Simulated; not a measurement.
**Cu: a trial structure relaxed**

Where does Cu go from the start given, simple hexagonal type (P6/mmm, No. 191)?

Method: DFT r2SCAN, scalar-relativistic, plane waves, PAW.

## Step 1: The structure to begin with

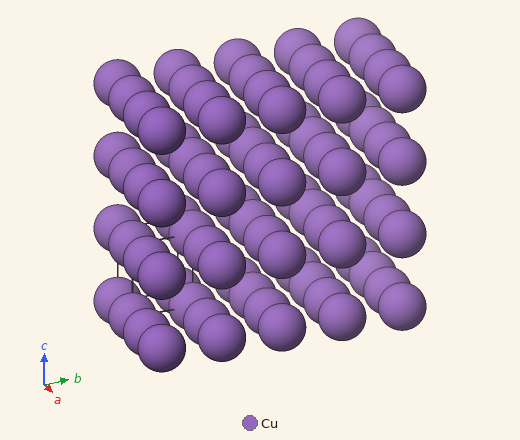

The starting structure, seen slightly off an axis (copper purple). 3×4×3 cells are drawn. Atoms on the faces are drawn again on the opposite ones.

Structure file:

```cif
data_structure
_symmetry_space_group_name_H-M 'P 1'
_symmetry_Int_Tables_number 1
_cell_length_a 2.4316
_cell_length_b 2.4316
_cell_length_c 2.2720
_cell_angle_alpha 90.000
_cell_angle_beta 90.000
_cell_angle_gamma 120.000
_cell_volume 11.63
loop_
_atom_site_label
_atom_site_type_symbol
_atom_site_fract_x
_atom_site_fract_y
_atom_site_fract_z
_atom_site_occupancy
Cu1 Cu 0.00000 0.00000 0.00000 1
```

## Step 2: Quick check of gap, pressure and forces

File input.yaml:

```yaml
crystal:
  lattice:
    - [2.43156474, 0.0, 0.0]
    - [-1.21578237, 2.1057968357, 0.0]
    - [0.0, 0.0, 2.2719933039]
  atoms:
    - { symbol: Cu, position: [0.0, 0.0, 0.0] }
basis:
  ecutwfc: 500
kpoints:
  mp_grid: { grid: [9, 9, 8] }
hamiltonian:
  xc: r2scan
scf:
  occupations: { method: gaussian, width: 0.1 }
  lower_state_search: "off"
output:
  forces: true
  stress: true
  eigenvalues: true
```

The program printed, shortened:

```text
Warning: RAYON_NUM_THREADS=1 ignored (pool sized by the plan → 1); use --threads N
[...]
Pseudopotentials: kind: paw
Pseudopotential: Cu, paw, valence charge 19, recommended cutoff 500 eV (meta_gga), Cu.paw
Functional definition: r2SCAN
[...]
Crystal: 1 atoms, lattice volume = 11.633 Å³
Basis set: ecut = 500 eV, 303 PW (Γ), exchange–correlation on 72×72×72 points (64 copies of the dense FFT grid, shifted against one another)
Bands: 14, of which v1, the nominal top of the filled ones, is band 10 counted from 1 (9 counted from 0)
Symmetry: 24 space group operations
Space group: P6/mmm (ITA 191), of the structure as read, at distance tolerance 2.3e-5 Å
k-points: 60 of 648
[...]
SCF iter   1: F=-6630.835962 eV  HF=-6630.929065 eV  |F-HF|=9.31e-2  |Δ(HF+E_count)|=         —  Δρ=4.23e-2  dr2=1.15e-1  dr2_τ=1.00e-3  ethr=1.77e-3  ⟨swp⟩=5.2  Hψ=4438  notcnv=0
[...]
SCF iter   7: F=-6630.910218 eV  HF=-6630.910218 eV  |F-HF|=1.45e-10  |Δ(HF+E_count)|=   2.85e-8  Δρ=1.38e-6  dr2=8.33e-11  dr2_τ=1.15e-11  ethr=5.26e-10  ⟨swp⟩=6.0  Hψ=3741  notcnv=0
[...]
SCF converged after 7 iterations
Free energy (F): -6630.910218 eV
[...]
E sigma→0 (E₀):  -6630.909622 eV
Entropy (-TS):   -0.001191 eV (-1.191 meV/atom)
Fermi energy:    16.889567 eV
[...]
--- Forces (eV/Å), atoms counted from 1 ---
  atom   1  Cu     0.00000000    -0.00000000     0.00000000
[...]
--- Stress (GPa, compression-positive) ---
        4.849796      -0.000000       0.000000
       -0.000000       4.849796      -0.000000
        0.000000      -0.000000      22.237653
  P = ⅓ Tr σ = 10.6457 GPa (106.457 kbar)
--- Band table (eV; the first three rows and the last of 60) ---
  k-point 0: bands = ["-99.6313", "-55.3839", "-55.3839", "-55.3287", "7.1247", "12.1308", "13.6674", "13.6674", "15.2725", "15.2725", "36.9307", "40.4961", "41.4424", "42.2771"]
[...]
```

Run time: 2.3 s. Hardware: 1 thread of an Arm CPU, shared host; peak memory 0.28 GiB.

From the probe: pressure 10.6 GPa, largest force 0.00 eV/Å, gap on this mesh none (metal). With stress or forces this large, a rough relaxation on a coarse mesh goes ahead of the careful one.

## Step 3: A loose first relaxation

Changes to input.yaml since step 2:

```diff
@@ -20 +20,6 @@
   eigenvalues: true
+relax:
+  adjacent_minimum: "off"
+  f_tol: 0.04
+  max_steps: 70
+  cell: { stress_tol: 0.4 }
```

The program printed:

```text
Warning: RAYON_NUM_THREADS=1 ignored (pool sized by the plan → 1); use --threads N
Engine: dft, aarch64-unknown-linux-gnu
[... 3 set-up lines as earlier in the session ...]
  parameter k0 = 0.174
  parameter k1 = 0.065
  parameter a1 = 4.9479
  exchange = r2scan_x(k0 = k0, k1 = k1, a1 = a1)
  correlation = r2scan_c
Crystal: 1 atoms, lattice volume = 11.633 Å³
Basis set: ecut = 500 eV, 303 PW (Γ), exchange–correlation on 72×72×72 points (64 copies of the dense FFT grid, shifted against one another)
Bands: 14, of which v1, the nominal top of the filled ones, is band 10 counted from 1 (9 counted from 0)
[... 2 set-up lines as earlier in the session ...]
k-points: 60 of 648
Non-local potential: Cu, projectors of the file, l = 0: 3, l = 1: 2, l = 2: 3, l = 3: 1
PAW form: soft (Blöchl's): semilocal exchange-correlation on the pseudo side does not see the compensation charge
PAW frozen core: Cu, regenerated for the run's functional (the file was generated under x = pbe(κ = 0.804, μ = 0.2195149727645171), c = pbe(β = 0.06672455060314922))
PAW one-centre angular grid: Cu, 590 points (default); XC on 160 Gauss nodes
Initial density: superposition of atomic densities (neutral atoms: chi_scale 0, normalization atom), corrected by the library's trained network
Initial wavefunctions: pseudopotential atomic-orbital guess
Functional: x = r2scan, c = r2scan; τ floored in thin density (d = 2e-4 eV/Å³)
SCF iter   1: F=-6630.835962 eV  HF=-6630.929065 eV  |F-HF|=9.31e-2  |Δ(HF+E_count)|=         —  Δρ=4.23e-2  dr2=1.15e-1  dr2_τ=1.00e-3  ethr=1.77e-3  ⟨swp⟩=5.2  Hψ=4438  notcnv=0
preconditioner: auto → none  [insulator: Δε(μ)=0.201 eV  Ē_g=18.683 eV  σ=0.100 eV  W_gap=0.84  n_scr=2 (ndim 8)  ℏωp=36.1 eV  f_vac=0.000  D(μ)=0.25/eV (n_scr^D=0)  ε∞_Penn≈4.7]
SCF iter   2: F=-6630.799177 eV  HF=-6630.941620 eV  |F-HF|=1.42e-1  |Δ(HF+E_count)|=   1.26e-2  Δρ=3.96e-2  dr2=9.60e-2  dr2_τ=1.20e-3  ethr=6.04e-4  ⟨swp⟩=2.6  Hψ=2185  notcnv=0  defer=25
SCF iter   3: F=-6630.909582 eV  HF=-6630.910460 eV  |F-HF|=8.78e-4  |Δ(HF+E_count)|=   3.12e-2  Δρ=6.23e-3  dr2=2.71e-3  dr2_τ=1.61e-5  ethr=5.05e-4  ⟨swp⟩=2.3  Hψ=1686  notcnv=0  defer=25
SCF iter   4: F=-6630.910205 eV  HF=-6630.910202 eV  |F-HF|=3.09e-6  |Δ(HF+E_count)|=   2.57e-4  Δρ=2.71e-4  dr2=6.99e-6  dr2_τ=8.24e-7  ethr=1.43e-5  ⟨swp⟩=1.1  Hψ=1245  notcnv=0  defer=25
SCF iter   5: F=-6630.910217 eV  HF=-6630.910215 eV  |F-HF|=1.98e-6  |Δ(HF+E_count)|=   1.26e-5  Δρ=1.32e-4  dr2=1.05e-6  dr2_τ=2.83e-8  ethr=3.68e-8  ⟨swp⟩=2.0  Hψ=1146  notcnv=0  defer=25
SCF iter   6: F=-6630.910217 eV  HF=-6630.910218 eV  |F-HF|=2.13e-7  |Δ(HF+E_count)|=   2.60e-6  Δρ=5.29e-5  dr2=2.25e-7  dr2_τ=1.34e-9  ethr=5.50e-9  ⟨swp⟩=2.0  Hψ=1153  notcnv=0  defer=25
SCF iter   7: F=-6630.910218 eV  HF=-6630.910218 eV  |F-HF|=1.45e-10  |Δ(HF+E_count)|=   2.85e-8  Δρ=1.38e-6  dr2=8.33e-11  dr2_τ=1.15e-11  ethr=5.26e-10  ⟨swp⟩=6.0  Hψ=3741  notcnv=0
SCF 1 converged in 7 iterations: F = -6630.910218 eV  dr2 = 8.33e-11
relax step   1: F+E_penalty+E_count = -6630.91021753 eV  Δ(F+E_penalty+E_count) = +0.000e0 eV  max|allowed force component| = 0.000e0 eV/Å  Δτ_max = 0.0000 Å  P = +10.646 GPa  Ω = 11.633 Å³  (7 SCF iters, dr2 threshold 1.00e-7 eV, accepted)
Crystal: 1 atoms, lattice volume = 11.976 Å³
Basis set: ecut = 500 eV, 315 PW (Γ), exchange–correlation on 72×72×72 points (64 copies of the dense FFT grid, shifted against one another)
Initial density: handed on by an earlier stage of this run
Initial wavefunctions: those handed on with the density
iter 1 solved again at ethr=6.03e-5 eV; its pass at ethr=3.10e-3 eV (dr2=1.15e-2 eV) is discarded
SCF iter   1: F=-6630.927075 eV  HF=-6630.922179 eV  |F-HF|=4.90e-3  |Δ(HF+E_count)|=         —  Δρ=1.24e-2  dr2=1.16e-2  dr2_τ=1.20e-2  ethr=6.03e-5  ⟨swp⟩=1.0  Hψ=5976  notcnv=0
preconditioner: auto → none  [insulator: Δε(μ)=0.263 eV  Ē_g=18.122 eV  σ=0.100 eV  W_gap=0.90  n_scr=2 (ndim 8)  ℏωp=35.6 eV  f_vac=0.000  D(μ)=0.18/eV (n_scr^D=0)  ε∞_Penn≈4.9]
SCF iter   2: F=-6630.917954 eV  HF=-6630.942528 eV  |F-HF|=2.46e-2  |Δ(HF+E_count)|=   2.03e-2  Δρ=1.79e-2  dr2=2.01e-2  dr2_τ=1.31e-4  ethr=6.03e-5  ⟨swp⟩=2.1  Hψ=1793  notcnv=0
SCF iter   3: F=-6630.934758 eV  HF=-6630.937670 eV  |F-HF|=2.91e-3  |Δ(HF+E_count)|=   4.86e-3  Δρ=6.47e-3  dr2=2.39e-3  dr2_τ=3.00e-5  ethr=6.03e-5  ⟨swp⟩=1.9  Hψ=1553  notcnv=0
SCF iter   4: F=-6630.937097 eV  HF=-6630.937083 eV  |F-HF|=1.45e-5  |Δ(HF+E_count)|=   5.87e-4  Δρ=5.39e-4  dr2=1.07e-5  dr2_τ=1.59e-7  ethr=1.26e-5  ⟨swp⟩=2.0  Hψ=1395  notcnv=0
SCF iter   5: F=-6630.937098 eV  HF=-6630.937110 eV  |F-HF|=1.18e-5  |Δ(HF+E_count)|=   2.70e-5  Δρ=5.67e-4  dr2=1.94e-5  dr2_τ=5.63e-8  ethr=5.62e-8  ⟨swp⟩=2.0  Hψ=1402  notcnv=0
SCF iter   6: F=-6630.937106 eV  HF=-6630.937110 eV  |F-HF|=3.94e-6  |Δ(HF+E_count)|=   4.19e-7  Δρ=2.73e-4  dr2=4.84e-6  dr2_τ=1.21e-8  ethr=5.62e-8  ⟨swp⟩=1.9  Hψ=1109  notcnv=0
SCF iter   7: F=-6630.937109 eV  HF=-6630.937109 eV  |F-HF|=3.01e-7  |Δ(HF+E_count)|=   6.98e-7  Δρ=6.99e-5  dr2=3.11e-7  dr2_τ=1.70e-9  ethr=2.55e-8  ⟨swp⟩=2.1  Hψ=1163  notcnv=0
SCF iter   8: F=-6630.937109 eV  HF=-6630.937109 eV  |F-HF|=1.92e-8  |Δ(HF+E_count)|=   6.16e-8  Δρ=1.78e-5  dr2=2.06e-8  dr2_τ=1.57e-10  ethr=5.26e-10  ⟨swp⟩=4.9  Hψ=3623  notcnv=0
SCF 2 converged in 8 iterations: F = -6630.937109 eV  dr2 = 2.06e-8
relax step   2: F+E_penalty+E_count = -6630.93710881 eV  Δ(F+E_penalty+E_count) = -2.689e-2 eV  max|allowed force component| = 0.000e0 eV/Å  Δτ_max = 0.0000 Å  P = +5.426 GPa  Ω = 11.976 Å³  energy of the carried Pulay correction = -2.851e-4 eV  (8 SCF iters, dr2 threshold 1.00e-7 eV, accepted)
Crystal: 1 atoms, lattice volume = 12.348 Å³
iter 1 solved again at ethr=7.14e-5 eV; its pass at ethr=3.10e-3 eV (dr2=1.36e-2 eV) is discarded
SCF iter   1: F=-6630.937817 eV  HF=-6630.932424 eV  |F-HF|=5.39e-3  |Δ(HF+E_count)|=         —  Δρ=1.31e-2  dr2=1.37e-2  dr2_τ=1.44e-2  ethr=7.14e-5  ⟨swp⟩=1.2  Hψ=6099  notcnv=0
preconditioner: auto → none  [insulator: Δε(μ)=0.302 eV  Ē_g=17.764 eV  σ=0.100 eV  W_gap=0.91  n_scr=2 (ndim 8)  ℏωp=35.0 eV  f_vac=0.000  D(μ)=0.17/eV (n_scr^D=0)  ε∞_Penn≈4.9]
SCF iter   2: F=-6630.926079 eV  HF=-6630.956344 eV  |F-HF|=3.03e-2  |Δ(HF+E_count)|=   2.39e-2  Δρ=1.95e-2  dr2=2.48e-2  dr2_τ=1.52e-4  ethr=7.14e-5  ⟨swp⟩=2.0  Hψ=1792  notcnv=0
SCF iter   3: F=-6630.946760 eV  HF=-6630.950488 eV  |F-HF|=3.73e-3  |Δ(HF+E_count)|=   5.86e-3  Δρ=7.18e-3  dr2=3.08e-3  dr2_τ=4.11e-5  ethr=7.14e-5  ⟨swp⟩=2.0  Hψ=1580  notcnv=0
SCF iter   4: F=-6630.949754 eV  HF=-6630.949744 eV  |F-HF|=1.03e-5  |Δ(HF+E_count)|=   7.44e-4  Δρ=6.09e-4  dr2=1.52e-5  dr2_τ=1.86e-7  ethr=1.62e-5  ⟨swp⟩=2.0  Hψ=1397  notcnv=0
SCF iter   5: F=-6630.949748 eV  HF=-6630.949751 eV  |F-HF|=3.13e-6  |Δ(HF+E_count)|=   7.17e-6  Δρ=3.86e-4  dr2=8.97e-6  dr2_τ=3.89e-8  ethr=8.01e-8  ⟨swp⟩=2.0  Hψ=1395  notcnv=0
SCF iter   6: F=-6630.949749 eV  HF=-6630.949752 eV  |F-HF|=3.10e-6  |Δ(HF+E_count)|=   1.51e-6  Δρ=2.30e-4  dr2=3.58e-6  dr2_τ=1.23e-8  ethr=4.72e-8  ⟨swp⟩=1.2  Hψ=860  notcnv=0
SCF iter   7: F=-6630.949752 eV  HF=-6630.949752 eV  |F-HF|=7.96e-8  |Δ(HF+E_count)|=   6.34e-7  Δρ=4.48e-5  dr2=1.43e-7  dr2_τ=3.79e-10  ethr=1.88e-8  ⟨swp⟩=2.0  Hψ=1124  notcnv=0
SCF iter   8: F=-6630.949752 eV  HF=-6630.949752 eV  |F-HF|=7.82e-11  |Δ(HF+E_count)|=   4.61e-9  Δρ=1.75e-6  dr2=1.94e-10  dr2_τ=4.82e-12  ethr=5.26e-10  ⟨swp⟩=4.5  Hψ=3394  notcnv=0
SCF 3 converged in 8 iterations: F = -6630.949752 eV  dr2 = 1.94e-10
relax step   3: F+E_penalty+E_count = -6630.94975181 eV  Δ(F+E_penalty+E_count) = -1.264e-2 eV  max|allowed force component| = 0.000e0 eV/Å  Δτ_max = 0.0000 Å  P = +0.854 GPa  Ω = 12.348 Å³  energy of the carried Pulay correction = -5.907e-4 eV  (8 SCF iters, dr2 threshold 1.00e-7 eV, accepted)
Crystal: 1 atoms, lattice volume = 12.425 Å³
iter 1 solved again at ethr=2.97e-6 eV; its pass at ethr=3.10e-3 eV (dr2=5.64e-4 eV) is discarded
SCF iter   1: F=-6630.949792 eV  HF=-6630.949143 eV  |F-HF|=6.49e-4  |Δ(HF+E_count)|=         —  Δρ=2.62e-3  dr2=5.77e-4  dr2_τ=9.14e-4  ethr=2.97e-6  ⟨swp⟩=2.0  Hψ=5909  notcnv=0
preconditioner: auto → none  [insulator: Δε(μ)=0.354 eV  Ē_g=17.660 eV  σ=0.100 eV  W_gap=0.92  n_scr=2 (ndim 8)  ℏωp=34.9 eV  f_vac=0.000  D(μ)=0.16/eV (n_scr^D=0)  ε∞_Penn≈4.9]
SCF iter   2: F=-6630.949413 eV  HF=-6630.950560 eV  |F-HF|=1.15e-3  |Δ(HF+E_count)|=   1.42e-3  Δρ=3.82e-3  dr2=9.54e-4  dr2_τ=5.83e-6  ethr=2.97e-6  ⟨swp⟩=2.0  Hψ=1548  notcnv=0
SCF iter   3: F=-6630.950223 eV  HF=-6630.950322 eV  |F-HF|=9.94e-5  |Δ(HF+E_count)|=   2.38e-4  Δρ=1.21e-3  dr2=8.56e-5  dr2_τ=1.32e-6  ethr=2.97e-6  ⟨swp⟩=2.5  Hψ=1387  notcnv=0
SCF iter   4: F=-6630.950305 eV  HF=-6630.950304 eV  |F-HF|=9.80e-7  |Δ(HF+E_count)|=   1.81e-5  Δρ=1.34e-4  dr2=7.77e-7  dr2_τ=1.12e-8  ethr=4.51e-7  ⟨swp⟩=2.0  Hψ=1126  notcnv=0
SCF iter   5: F=-6630.950306 eV  HF=-6630.950306 eV  |F-HF|=2.31e-7  |Δ(HF+E_count)|=   1.44e-6  Δρ=8.51e-5  dr2=4.38e-7  dr2_τ=2.42e-9  ethr=5.26e-10  ⟨swp⟩=5.8  Hψ=4299  notcnv=0
SCF iter   6: F=-6630.950306 eV  HF=-6630.950306 eV  |F-HF|=2.93e-8  |Δ(HF+E_count)|=   2.77e-8  Δρ=2.30e-5  dr2=3.83e-8  dr2_τ=1.43e-10  ethr=5.26e-10  ⟨swp⟩=3.0  Hψ=3022  notcnv=0
SCF 4 converged in 6 iterations: F = -6630.950306 eV  dr2 = 3.83e-8
relax step   4: F+E_penalty+E_count = -6630.95030575 eV  Δ(F+E_penalty+E_count) = -5.539e-4 eV  max|allowed force component| = 0.000e0 eV/Å  Δτ_max = 0.0000 Å  P = +0.088 GPa  Ω = 12.425 Å³  energy of the carried Pulay correction = -6.569e-4 eV  (6 SCF iters, dr2 threshold 1.00e-7 eV, accepted)
Initial wavefunctions: pseudopotential atomic-orbital guess (no wavefunctions were taken with the density)
iter 1 solved again at ethr=8.82e-9 eV; its pass at ethr=3.10e-3 eV (dr2=1.68e-6 eV) is discarded
SCF iter   1: F=-6630.951201 eV  HF=-6630.951026 eV  |F-HF|=1.75e-4  |Δ(HF+E_count)|=         —  Δρ=4.52e-4  dr2=1.60e-6  dr2_τ=3.42e-6  ethr=8.82e-9  ⟨swp⟩=3.0  Hψ=6849  notcnv=0
preconditioner: auto → none  [insulator: Δε(μ)=0.366 eV  Ē_g=17.653 eV  σ=0.100 eV  W_gap=0.92  n_scr=2 (ndim 8)  ℏωp=34.9 eV  f_vac=0.000  D(μ)=0.16/eV (n_scr^D=0)  ε∞_Penn≈4.9]
SCF iter   2: F=-6630.951201 eV  HF=-6630.951153 eV  |F-HF|=4.84e-5  |Δ(HF+E_count)|=   1.27e-4  Δρ=3.58e-4  dr2=5.67e-6  dr2_τ=2.12e-6  ethr=8.42e-9  ⟨swp⟩=2.0  Hψ=1412  notcnv=0
SCF iter   3: F=-6630.951197 eV  HF=-6630.951198 eV  |F-HF|=9.54e-7  |Δ(HF+E_count)|=   4.55e-5  Δρ=2.91e-4  dr2=5.23e-6  dr2_τ=3.26e-7  ethr=8.42e-9  ⟨swp⟩=2.0  Hψ=1412  notcnv=0
SCF iter   4: F=-6630.951204 eV  HF=-6630.951203 eV  |F-HF|=1.91e-7  |Δ(HF+E_count)|=   5.24e-6  Δρ=1.55e-5  dr2=5.14e-9  dr2_τ=6.43e-9  ethr=8.42e-9  ⟨swp⟩=2.1  Hψ=1329  notcnv=0
SCF iter   5: F=-6630.951204 eV  HF=-6630.951204 eV  |F-HF|=2.05e-9  |Δ(HF+E_count)|=   2.01e-7  Δρ=4.78e-6  dr2=1.28e-9  dr2_τ=9.78e-11  ethr=2.70e-11  ⟨swp⟩=2.0  Hψ=1280  notcnv=0
SCF iter   6: F=-6630.951204 eV  HF=-6630.951204 eV  |F-HF|=1.32e-10  |Δ(HF+E_count)|=   2.91e-9  Δρ=7.08e-7  dr2=1.67e-11  dr2_τ=6.11e-12  ethr=3.37e-12  ⟨swp⟩=4.1  Hψ=2648  notcnv=0
SCF 5 converged in 6 iterations: F = -6630.951204 eV  dr2 = 1.67e-11
relax step   5: F+E_penalty+E_count = -6630.95120364 eV  Δ(F+E_penalty+E_count) = -8.979e-4 eV  max|allowed force component| = 0.000e0 eV/Å  Δτ_max = 0.0000 Å  P = +0.154 GPa  Ω = 12.425 Å³  stress off target by 1.82e-1 GPa  SCF on the basis re-selected at this cell (its energy is not comparable with the rows above)  (6 SCF iters)
basis re-selected at this cell: Δ(F+E_penalty+E_count) = -8.979e-4 eV, ΔP = +0.066 GPa vs the last step (what re-selecting the basis moved, of the pressure what is left beyond the Pulay correction that the steps carried, after the strain that the cell walked since its last selection, with what the two solves' SCF thresholds leave and, on support functions, any second-order correction that the steps lacked; it is no measure of the basis error at this ecutwfc). This SCF's stress stands 1.82e-1 GPa from its target on what of the cell is left free (relax.cell.stress_tol is 4.00e-1 GPa) and its largest allowed force component is 0.00e0 eV/Å (relax.f_tol is 4.00e-2 eV/Å): within both
SCF converged after 6 iterations
Free energy (F): -6630.951204 eV
Harris-Foulkes:  -6630.951204 eV  (|F-HF|=1.32e-10)
Internal energy: -6630.950400 eV  (E = F + TS)
E sigma→0 (E₀):  -6630.950802 eV
Entropy (-TS):   -0.000804 eV (-0.804 meV/atom)
Fermi energy:    15.406442 eV
--- Per-component energies (eV) ---
  E_band       = -405.007468
  E_kinetic    = 300.106467
  E_local      = -4220.873268  (includes V_loc(G=0)·N_el)
  E_nonlocal   = 396.857800
  E_hartree    = 1863.942876
  E_xc         = -83.414295
  E_vxc        = -124.104396  (∫ρ·V_xc dr)
  E_paw        = -1679.576772  (= ΣΔE_a)
  E_vpaw       = -493.836835  (= ΣTr[D̂ρ^β])
  E_aug_tail   = 0.000148  (compensation charges beyond the density's cutoff)
  E_vtau       = 8.956680  (kinetic-family band-sum trace: ∫τ·v_τ [+ j·A + Jᵃ·Aᵃ] dr)
  E_ewald      = -3207.692249
  E_core_change = -0.301108  (= ΣΔE_core)
  E_smearing   = -0.000804  (= −TS)
  E_closure    = 0.000000  (closes the sum)
  Σ components = -6630.951204   (vs F -6630.951204, Δ=0.00e0)
--- Forces (eV/Å), atoms counted from 1 ---
  atom   1  Cu     0.00000000     0.00000000     0.00000000
  max |Σ_I F_I| component: 1.23e-32 eV/Å
--- Stress (GPa, compression-positive) ---
        0.182026      -0.000000       0.000000
       -0.000000       0.182026       0.000000
        0.000000       0.000000       0.097225
  P = ⅓ Tr σ = 0.1538 GPa (1.538 kbar)
--- Band table (eV; the first three rows and the last of 60) ---
  k-point 0: bands = ["-100.8709", "-56.6407", "-56.6407", "-56.5958", "6.2442", "11.1373", "12.4617", "12.4617", "13.8870", "13.8870", "33.1521", "37.8130", "39.2267", "40.8305"]
  k-point 1: bands = ["-100.8691", "-56.6393", "-56.6393", "-56.6141", "6.6813", "11.2935", "12.4893", "12.4893", "13.7786", "13.7786", "29.0489", "39.6231", "41.4616", "41.4616"]
  k-point 2: bands = ["-100.8649", "-56.6583", "-56.6359", "-56.6359", "7.9040", "11.7354", "12.5565", "12.5565", "13.5243", "13.5243", "23.9201", "40.7838", "43.2681", "43.2681"]
  k-point 59: bands = ["-100.8401", "-56.7251", "-56.7251", "-56.6994", "11.5992", "11.5992", "12.5961", "12.5961", "14.2945", "24.0129", "25.1198", "25.1198", "28.6474", "28.6474"]
--- Relaxed structure (4 steps of the walk, 4 accepted, 1 SCFs on fresh bases) ---
  F+E_penalty+E_count = -6630.95120364 eV   max|allowed force component| = 0.000e0 eV/Å   (the final SCF, on the basis selected at the relaxed cell)
  cell:  # Å, volume = 12.4252 Å³
    - [2.4506744228474266, -4.873278618308388e-34, 1.0333795814520514e-34]
    - [-1.2253372114237133, 2.122346306590639, 2.311489202624172e-18]
    - [9.655640464231557e-35, 2.4939195943589963e-18, 2.388917078212864]
  atoms:
    - { symbol: Cu, position: [0.0, 0.0, 0.0] }
```

Run time: 12 s. Hardware: 1 thread of an Arm CPU, shared host; peak memory 0.3 GiB.

Step by step:

```
step  energy from step 1 (eV/cell)  largest force component (eV/Å)  pressure (GPa)  volume (Å³)
   1                        0.0000                          0.0000           10.65        11.63
   2                       -0.0269                          0.0000            5.43        11.98
   3                       -0.0395                          0.0000            0.85        12.35
   4                       -0.0401                          0.0000            0.09        12.43
   5                       -0.0410                          0.0000            0.15        12.43
```

Step 1 is the start. Step 5 repeats the geometry before it on a plane-wave basis chosen anew for that cell, so its energy need not be comparable with the rows above.

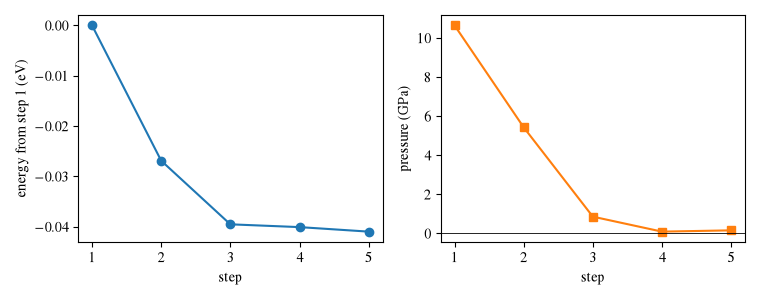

Energy and pressure along the relaxation.

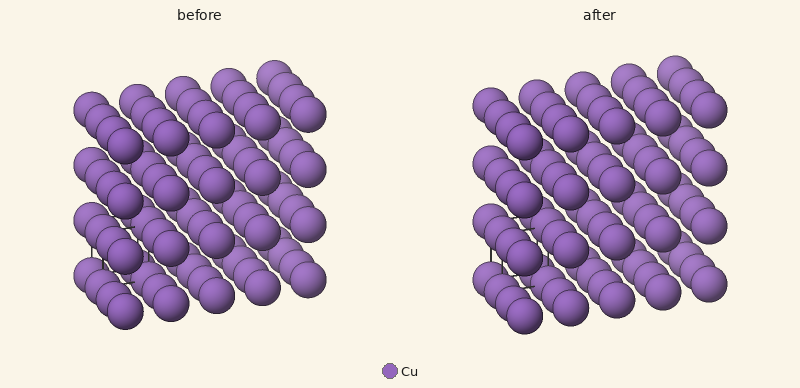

Before and after, at one scale.

|  | before | after | change |
| --- | --- | --- | --- |
| a (Å) | 2.432 | 2.451 | +0.8 % |
| b (Å) | 2.432 | 2.451 | +0.8 % |
| c (Å) | 2.272 | 2.389 | +5.1 % |
| volume (Å³/atom) | 11.63 | 12.43 | +6.8 % |
| shortest distance (Å) | 2.272 | 2.389 | +5.1 % |
| space group (0.01 Å) | P6/mmm | P6/mmm | same |

Forces and stress were held to the start's 24 operations: a distortion of lower symmetry was not tested.

(Continued in part 2 of 2.)
